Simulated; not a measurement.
**The honeycomb BP monolayer under a gate**

Wanted: Fermi level and gate voltage of the honeycomb BP monolayer as it is charged.

Program: an electronic-structure code. Level of theory: plane-wave DFT, PBE-D3(BJ), built-in PAW. Results are calculated unless marked as measured.

### Step 1. Set-up

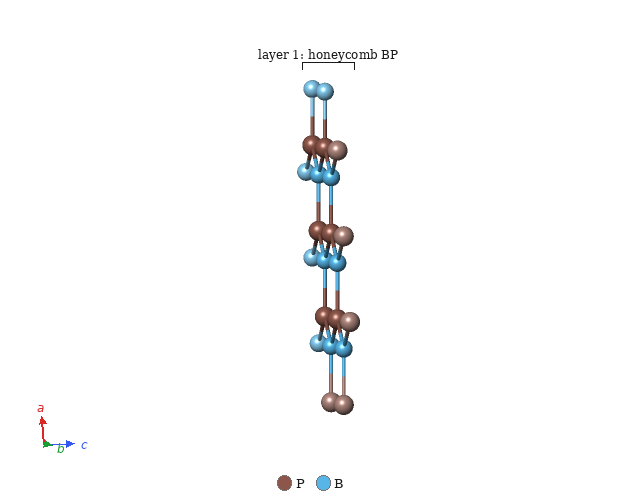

Start, viewed from the side, with the c axis across the page; phosphorus brown, boron blue. 3×2×1 cells are drawn. Some periodic images of atoms are drawn too.

The cell holds 2 atoms: 1 P and 1 B. Its edges and angles: a = 3.210 Å, b = 3.210 Å, c = 31.000 Å, α = 90.0°, β = 90.0°, γ = 120.0°. Vacuum lies along c.

### Step 2. Relaxing the slab

The starting cell is a guess, so the in-plane lattice and the atoms are relaxed first, with the slab cut off from its images along the normal.

Input file input.yaml:

```yaml
crystal:
  lattice:
    - [3.21, 0.0, 0.0]
    - [-1.605, 2.7799415461, 0.0]
    - [0.0, 0.0, 31.0]
  atoms:
    - { symbol: P, position: [0.6666666667, 0.3333333333, 0.5] }
    - { symbol: B, position: [0.3333333333, 0.6666666667, 0.5] }
  periodic: [true, true, false]
kpoints:
  mp_grid: { grid: [12, 12, 1] }
hamiltonian:
  xc: pbe
  dispersion: d3bj
scf:
  occupations: { method: fermi_dirac, width: 0.05 }
  convergence: { dr2_threshold: 1.0e-09 }
relax:
  f_tol: 0.004
  max_steps: 90
  cell: {}
output:
  write_potential: true
  write_density: true
  volumetric_format: npy
```

Command:

```bash
dft run input.yaml --threads 4 --pin off --max-ram 8192MiB --backend cpu --events-out ev --progress --plain --runs-dir out
```

Numbers of over 12 decimals in the logs are rounded to 6 here.

The program printed:

```text
Warning: relax.cell: scf.convergence.dr2_threshold = 1e-9 eV is looser than the 2e-10 eV advised for a relaxation that steers and ends on the stress (1e-10 eV for each atom of the cell: 2). What an SCF threshold leaves in a stress goes as its square root, and in the free energy as the threshold itself, and one threshold admits the most on a small cell: [figures from the program's tests cut] Set scf.convergence.dr2_threshold to 2e-10 eV or tighter. The threshold is an SCF's pass mark: one that does not reach it within its budget of iterations ends unconverged, or closes short of it on a stop that the run arms, and scf.convergence.dr2_threshold's page says what that costs each kind of run
Engine: dft, x86_64-unknown-linux-gnu
Pseudopotentials: kind: paw
Pseudopotential: P, paw, valence charge 5, recommended cutoff 420 eV (normal), P.paw
Pseudopotential: B, paw, valence charge 3, recommended cutoff 420 eV (normal), B.paw
Functional definition: PBE
  parameter kappa = 0.804
  parameter beta = 0.066725
  exchange = pbe_x(kappa = kappa, mu = beta*pi^2/3)
  correlation = pbe_c(beta = beta)
Crystal: 2 atoms, lattice volume = 276.632 Å³
Basis set: ecut = 420 eV, 5479 PW (Γ), exchange–correlation on 48×48×432 points (8 copies of the dense FFT grid, shifted against one another)
Bands: 8, of which v1, the nominal top of the filled ones, is band 4 counted from 1 (3 counted from 0)
Symmetry: 12 space group operations
Space group: P-6m2 (ITA 187), of the structure as read, at distance tolerance 6.5e-5 Å
k-points: 19 of 144 (time reversal used)
Non-local potential: P, projectors of the file, l = 0: 2, l = 1: 2, l = 2: 2
Non-local potential: B, projectors of the file, l = 0: 2, l = 1: 2, l = 2: 1
PAW form: soft (Blöchl's): semilocal exchange-correlation on the pseudo side does not see the compensation charge
PAW one-centre angular grid: P, 110 points (default); XC on 64 Gauss nodes
PAW one-centre angular grid: B, 110 points (default); XC on 64 Gauss nodes
Initial density: superposition of atomic densities (neutral atoms: chi_scale 0, normalization atom), corrected by the library's trained network
Initial wavefunctions: pseudopotential atomic-orbital guess
Functional: x = pbe(κ = 0.804, μ = 0.219515), c = pbe(β = 0.066725)
SCF iter   1: F=—  HF=-911.938341 eV  |F-HF|=—  |Δ(HF+E_count)|=         —  Δρ=7.61e-4  dr2=1.72e-3  ethr=1.77e-3  ⟨swp⟩=10.5  Hψ=1955  notcnv=0
preconditioner: auto → none  [insulator: Δε(μ)=0.861 eV  Ē_g=11.220 eV  σ=0.050 eV  W_gap=1.00  n_scr=14 (ndim 8)  ℏωp=6.3 eV  f_vac=0.826  D(μ)=0.00/eV (n_scr^D=0)  ε∞_Penn≈1.3]
SCF iter   2: F=—  HF=-911.939598 eV  |F-HF|=—  |Δ(HF+E_count)|=   1.26e-3  Δρ=2.74e-4  dr2=1.95e-4  ethr=2.15e-5  ⟨swp⟩=3.5  Hψ=535  notcnv=0
SCF iter   3: F=—  HF=-911.939967 eV  |F-HF|=—  |Δ(HF+E_count)|=   3.69e-4  Δρ=1.14e-4  dr2=2.73e-5  ethr=2.44e-6  ⟨swp⟩=2.7  Hψ=287  notcnv=0
SCF iter   4: F=—  HF=-911.940046 eV  |F-HF|=—  |Δ(HF+E_count)|=   7.89e-5  Δρ=1.78e-5  dr2=1.01e-6  ethr=3.41e-7  ⟨swp⟩=3.1  Hψ=329  notcnv=0
SCF iter   5: F=—  HF=-911.940051 eV  |F-HF|=—  |Δ(HF+E_count)|=   5.13e-6  Δρ=9.61e-6  dr2=3.72e-7  ethr=1.26e-8  ⟨swp⟩=2.7  Hψ=321  notcnv=0
SCF iter   6: F=—  HF=-911.940051 eV  |F-HF|=—  |Δ(HF+E_count)|=   9.47e-8  Δρ=2.48e-6  dr2=2.24e-8  ethr=4.65e-9  ⟨swp⟩=2.7  Hψ=246  notcnv=0
SCF iter   7: F=—  HF=-911.940051 eV  |F-HF|=—  |Δ(HF+E_count)|=   1.61e-8  Δρ=5.37e-7  dr2=1.12e-9  ethr=2.79e-10  ⟨swp⟩=2.9  Hψ=251  notcnv=0
SCF iter   8: F=-911.940051 eV  HF=-911.940051 eV  |F-HF|=3.07e-12  |Δ(HF+E_count)|=  7.51e-10  Δρ=5.07e-8  dr2=6.16e-12  ethr=1.25e-11  ⟨swp⟩=10.7  Hψ=936  notcnv=0
SCF 1 converged in 8 iterations: F = -911.940051 eV  dr2 = 6.16e-12
  greatest PAW one-centre occupation: 0.776 electrons in one spin orbital (limit 2), on the P atom at site 0 (counted from 0), in its partial waves of l = 0
relax step   1: F+E_penalty+E_count = -911.94005072 eV  Δ(F+E_penalty+E_count) = +0.000e0 eV  max|allowed force component| = 1.295e-16 eV/Å  Δτ_max = 0.0000 Å  P = -0.243 N/m  Ω = 276.632 Å³  fix = [c, alpha, beta]  reactions: c -0.000 N/m  (8 SCF iters, accepted)
Crystal: 2 atoms, lattice volume = 276.304 Å³
Initial density: handed on by an earlier stage of this run
Initial wavefunctions: those handed on with the density
iter 1 solved again at ethr=4.29e-7 eV; its pass at ethr=3.10e-3 eV (dr2=3.43e-5 eV) is discarded
SCF iter   1: F=—  HF=-911.940208 eV  |F-HF|=—  |Δ(HF+E_count)|=         —  Δρ=9.12e-5  dr2=3.56e-5  ethr=4.29e-7  ⟨swp⟩=2.9  Hψ=1429  notcnv=0
preconditioner: auto → none  [insulator: Δε(μ)=0.887 eV  Ē_g=11.245 eV  σ=0.050 eV  W_gap=1.00  n_scr=14 (ndim 8)  ℏωp=6.3 eV  f_vac=0.832  D(μ)=0.00/eV (n_scr^D=0)  ε∞_Penn≈1.3]
SCF iter   2: F=—  HF=-911.940196 eV  |F-HF|=—  |Δ(HF+E_count)|=   1.22e-5  Δρ=2.67e-5  dr2=2.41e-6  ethr=4.29e-7  ⟨swp⟩=2.4  Hψ=235  notcnv=0
SCF iter   3: F=—  HF=-911.940197 eV  |F-HF|=—  |Δ(HF+E_count)|=   1.19e-6  Δρ=8.35e-6  dr2=1.72e-7  ethr=3.01e-8  ⟨swp⟩=3.1  Hψ=276  notcnv=0
SCF iter   4: F=—  HF=-911.940198 eV  |F-HF|=—  |Δ(HF+E_count)|=   1.16e-6  Δρ=3.09e-6  dr2=1.88e-8  ethr=2.15e-9  ⟨swp⟩=2.8  Hψ=254  notcnv=0
SCF iter   5: F=-911.940198 eV  HF=-911.940198 eV  |F-HF|=2.84e-10  |Δ(HF+E_count)|=  2.22e-10  Δρ=5.77e-7  dr2=8.54e-10  ethr=1.25e-11  ⟨swp⟩=10.4  Hψ=1180  notcnv=0
SCF 2 converged in 5 iterations: F = -911.940198 eV  dr2 = 8.54e-10
relax step   2: F+E_penalty+E_count = -911.94019787 eV  Δ(F+E_penalty+E_count) = -1.471e-4 eV  max|allowed force component| = 1.203e-16 eV/Å  Δτ_max = 0.0000 Å  P = -0.133 N/m  Ω = 276.304 Å³  energy of the carried Pulay correction = +2.296e-5 eV  fix = [c, alpha, beta]  reactions: c -0.000 N/m  (5 SCF iters, accepted)
Crystal: 2 atoms, lattice volume = 275.912 Å³
iter 1 solved again at ethr=6.19e-7 eV; its pass at ethr=3.10e-3 eV (dr2=4.95e-5 eV) is discarded
SCF iter   1: F=—  HF=-911.940296 eV  |F-HF|=—  |Δ(HF+E_count)|=         —  Δρ=1.10e-4  dr2=5.16e-5  ethr=6.19e-7  ⟨swp⟩=2.7  Hψ=1438  notcnv=0
preconditioner: auto → none  [insulator: Δε(μ)=0.884 eV  Ē_g=11.254 eV  σ=0.050 eV  W_gap=1.00  n_scr=14 (ndim 8)  ℏωp=6.3 eV  f_vac=0.832  D(μ)=0.00/eV (n_scr^D=0)  ε∞_Penn≈1.3]
SCF iter   2: F=—  HF=-911.940277 eV  |F-HF|=—  |Δ(HF+E_count)|=   1.90e-5  Δρ=3.19e-5  dr2=3.43e-6  ethr=6.19e-7  ⟨swp⟩=2.5  Hψ=245  notcnv=0
SCF iter   3: F=—  HF=-911.940279 eV  |F-HF|=—  |Δ(HF+E_count)|=   1.68e-6  Δρ=9.96e-6  dr2=2.37e-7  ethr=4.29e-8  ⟨swp⟩=2.8  Hψ=268  notcnv=0
SCF iter   4: F=—  HF=-911.940277 eV  |F-HF|=—  |Δ(HF+E_count)|=   1.36e-6  Δρ=3.69e-6  dr2=2.65e-8  ethr=2.97e-9  ⟨swp⟩=2.7  Hψ=252  notcnv=0
SCF iter   5: F=-911.940277 eV  HF=-911.940277 eV  |F-HF|=2.27e-10  |Δ(HF+E_count)|=  7.17e-10  Δρ=6.44e-7  dr2=9.80e-10  ethr=1.25e-11  ⟨swp⟩=10.4  Hψ=1152  notcnv=0
SCF 3 converged in 5 iterations: F = -911.940277 eV  dr2 = 9.80e-10
relax step   3: F+E_penalty+E_count = -911.94027745 eV  Δ(F+E_penalty+E_count) = -7.958e-5 eV  max|allowed force component| = 5.736e-16 eV/Å  Δτ_max = 0.0000 Å  P = +0.001 N/m  Ω = 275.912 Å³  energy of the carried Pulay correction = +5.047e-5 eV  fix = [c, alpha, beta]  reactions: c +0.000 N/m  (5 SCF iters, accepted)
Initial wavefunctions: pseudopotential atomic-orbital guess (no wavefunctions were taken with the density)
iter 1 solved again at ethr=1.45e-6 eV; its pass at ethr=3.10e-3 eV (dr2=1.16e-4 eV) is discarded
SCF iter   1: F=—  HF=-911.940226 eV  |F-HF|=—  |Δ(HF+E_count)|=         —  Δρ=2.15e-6  dr2=3.67e-9  ethr=1.45e-6  ⟨swp⟩=4.8  Hψ=2601  notcnv=0
eigensolver tolerance schedule: the retry pair's looser diagonalisation over-reported the residual by 31616.35 of it (diagonalisation noise at an unbounded share of the residual, at the tolerance the schedule requests for it); recorded, not acted on — ethr = c·dr2/N_el stays at c = 1.0e-1
preconditioner: auto → none  [insulator: Δε(μ)=0.889 eV  Ē_g=11.249 eV  σ=0.050 eV  W_gap=1.00  n_scr=14 (ndim 8)  ℏωp=6.3 eV  f_vac=0.832  D(μ)=0.00/eV (n_scr^D=0)  ε∞_Penn≈1.3]
SCF iter   2: F=—  HF=-911.940228 eV  |F-HF|=—  |Δ(HF+E_count)|=   2.00e-6  Δρ=1.30e-6  dr2=3.32e-9  ethr=4.58e-11  ⟨swp⟩=5.4  Hψ=454  notcnv=0
SCF iter   3: F=-911.940228 eV  HF=-911.940228 eV  |F-HF|=9.24e-10  |Δ(HF+E_count)|=  3.13e-11  Δρ=7.78e-7  dr2=4.54e-10  ethr=1.25e-11  ⟨swp⟩=12.7  Hψ=1403  notcnv=0
SCF 4 converged in 3 iterations: F = -911.940228 eV  dr2 = 4.54e-10
relax step   4: F+E_penalty+E_count = -911.94022842 eV  Δ(F+E_penalty+E_count) = +4.903e-5 eV  max|allowed force component| = 5.551e-16 eV/Å  Δτ_max = 0.0000 Å  P = -0.000 N/m  Ω = 275.912 Å³  fix = [c, alpha, beta]  reactions: c -0.000 N/m  stress off target by 1.86e-4 N/m on what of the cell is left free  SCF on the basis re-selected at this cell (its energy is not comparable with the rows above)  (3 SCF iters)
basis re-selected at this cell: Δ(F+E_penalty+E_count) = +4.903e-5 eV, ΔP = -0.001 N/m vs the last step (what re-selecting the basis moved, of the pressure what is left beyond the Pulay correction that the steps carried, after the strain that the cell walked since its last selection, with what the two solves' SCF thresholds leave and, on support functions, any second-order correction that the steps lacked; it is no m [...]
SCF converged after 3 iterations
Free energy (F): -911.940228 eV
Harris-Foulkes:  -911.940228 eV  (|F-HF|=9.24e-10)
Internal energy: -911.940225 eV  (E = F + TS)
E sigma→0 (E₀):  -911.940227 eV
Entropy (-TS):   -0.000004 eV (-0.002 meV/atom)
Fermi energy:    -4.666481 eV
--- Per-component energies (eV) ---
  E_band       = -89.149252
  E_kinetic    = 118.731335
  E_local      = -4715.639279  (includes V_loc(G=0)·N_el)
  E_nonlocal   = 45.992304
  E_hartree    = 2285.064418
  E_xc         = -93.093395
  E_vxc        = -98.026445  (∫ρ·V_xc dr)
  E_paw        = -648.107330  (= ΣΔE_a)
  E_vpaw       = -10.336000  (= ΣTr[D̂ρ^β])
  E_aug_tail   = 0.000000  (compensation charges beyond the density's cutoff)
  E_ewald      = 2095.368826
  E_disp       = -0.257103  (pairwise vdW)
  E_smearing   = -0.000004  (= −TS)
  E_closure    = 0.000000  (closes the sum)
  Σ components = -911.940228   (vs F -911.940228, Δ=0.00e0)
--- Forces (eV/Å), atoms counted from 1 ---
  atom   1  P      0.00000000     0.00000000     0.00000000
  atom   2  B      0.00000000     0.00000000     0.00000000
  max |Σ_I F_I| component: 1.41e-15 eV/Å
--- 2D stress c σ (N/m, compression-positive) ---
       -0.000186       0.000000       0.000000
        0.000000      -0.000186       0.000000
        0.000000       0.000000      -0.000000
  P = ½ c Tr σ = -0.0002 N/m
--- Band table (eV; the first three rows and the last of 19) ---
  k-point 0: bands = ["-18.8296", "-9.2795", "-6.7701", "-6.7701", "-1.3642", "-0.4434", "-0.4434", "-0.2524"]
  k-point 1: bands = ["-18.7237", "-9.1644", "-7.3064", "-6.9752", "-1.2461", "-0.6274", "-0.1195", "-0.0129"]
  k-point 2: bands = ["-18.4087", "-8.8218", "-8.5709", "-7.4493", "-1.1492", "-0.7537", "0.2766", "0.7620"]
  k-point 18: bands = ["-15.3802", "-13.0384", "-11.4045", "-5.1110", "-4.2220", "1.2642", "2.1894", "3.3524"]
  the weakly bound empty levels are not read free of the cell's end (no_gap_told)
--- Relaxed structure (3 steps of the walk, 3 accepted, 1 SCFs on fresh bases) ---
  F+E_penalty+E_count = -911.94022842 eV   max|allowed force component| = 5.551e-16 eV/Å   (the final SCF, on the basis selected at the relaxed cell)
  cell:  # Å, volume = 275.9118 Å³
    - [3.205819, -2.3209615722524427e-19, 0]
    - [-1.602909, 2.776321, 0]
    - [0, 0, 31.0]
  atoms:
    - { symbol: P, position: [0.666667, 0.333333, 0.5] }
    - { symbol: B, position: [0.333333, 0.666667, 0.5] }
```

It took 15 s on 4 threads of Intel Xeon at 2.50GHz (Skylake/Cascade Lake), shared host; peak memory 0.53 GiB; 45 s of CPU time.

Relaxation path:

```
step  energy less that of the first step (eV)  largest force component (eV/Å)  volume (Å³)
   1                                   0.0000                          0.0000       276.63
   2                                  -0.0001                          0.0000       276.30
   3                                  -0.0002                          0.0000       275.91
  4*                                  -0.0002                          0.0000       275.91
```

Relaxation steps marked * repeat the geometry before them on a plane-wave basis chosen anew for their cell, so energy and pressure can jump there.

Forces are held to the 12 operations that the run works with; a distortion that breaks them can't arise in this run.

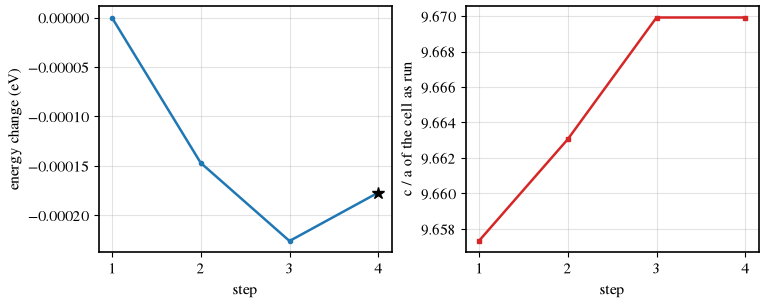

Energy and cell shape along the relaxation. Stars mark steps on a basis chosen anew.

```
cell as run  before  after  change
      a (Å)   3.210  3.206  -0.1 %
      b (Å)   3.210  3.206  -0.1 %
```

Final coordinates:

```
P B
1.0
     3.20582    0.00000    0.00000
    -1.60291    2.77632    0.00000
     0.00000    0.00000   31.00000
P B
1 1
Direct
  0.66667 0.33333 0.50000
  0.33333 0.66667 0.50000
```

The lattice constant a goes from 3.210 to 3.206 Å.

(Continued in part 2 of 4.)

[Logs are printed without paths, hosts, clocks, repeated set-up lines and the standing remarks that a program may print on its own settings, such as how far it seeks lower states.]

[Hosts, paths, dates, database ids (printed as entryN), source tags and the programs' standing remarks are cut or masked in the printed files.]

[Maps of the electrostatic potential energy from the program leave out the sawtooth potential of an applied field or a dipole correction, so their vacuum need not be flat; planar profiles and work functions include it.]
